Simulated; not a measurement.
# Work function of B/Ir(100)

A slab of B/Ir(100) between vacuum on both sides (PBE, 6 × 6 k-points in the plane). The curve is the electrostatic potential energy of an electron, averaged over planes parallel to the surface; zero is the Fermi level.

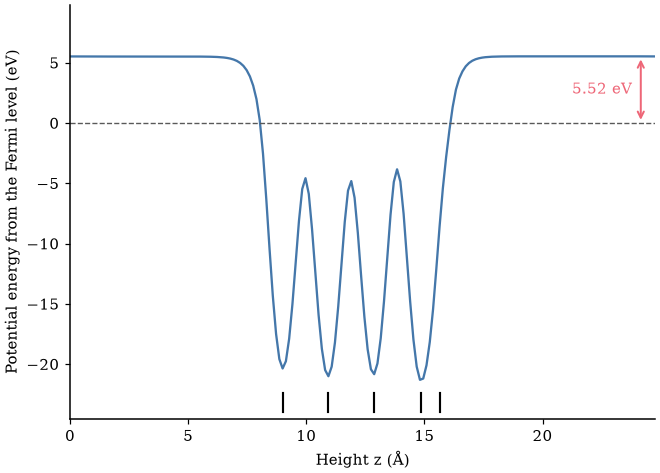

Away from the slab the potential is flat, and its height above the Fermi level is the work function: 5.52 eV on the upper face and 5.51 eV on the lower one. The ticks at the foot mark the five atomic layers, the adsorbate among them, 6.7 Å from the first to the last. There is one B atom to 14.7 Å² of surface. B sits on the upper face alone, in hollows; whether it would rather sit elsewhere isn't told here. The lower face is bare. Near the atoms the curve depends on how their cores are smoothed; only its flat parts count here. With so few layers the work function can still change by about a tenth of an eV as the slab grows.

Values given without a source come from calculations.

Run time: 3.8 min on 4 threads of Arm Neoverse V1, shared host (relaxation of atoms and DOS, PBE, BIr8, 18 atoms, k-mesh 6×6×1, cutoff 420 eV).
